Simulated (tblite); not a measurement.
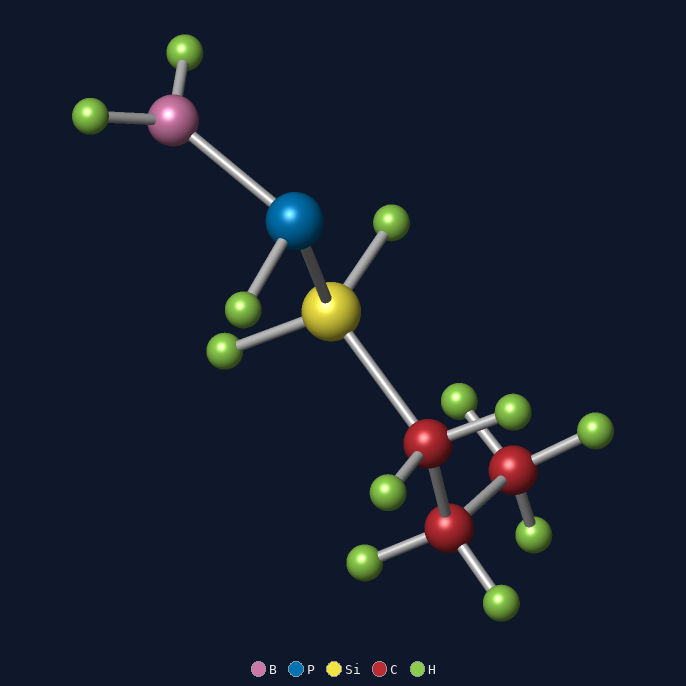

Figure made from data computed with tblite.

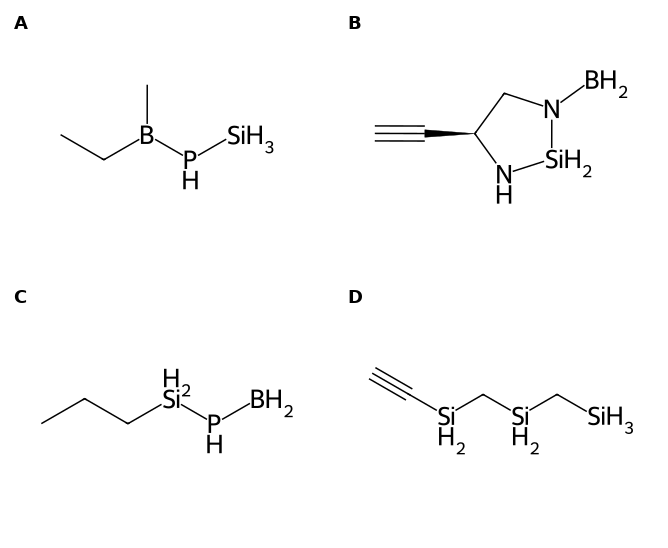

> The first picture shows one of the molecules drawn in the second. Which?

C, `BP[SiH2]CCC`.

Timing: 4 timed runs behind this (inputs of 17 to 19 atoms) took 0.64 to 0.91 s of wall time each, on one thread of Arm Neoverse V1. The hosts were shared with other jobs, which can slow a run.
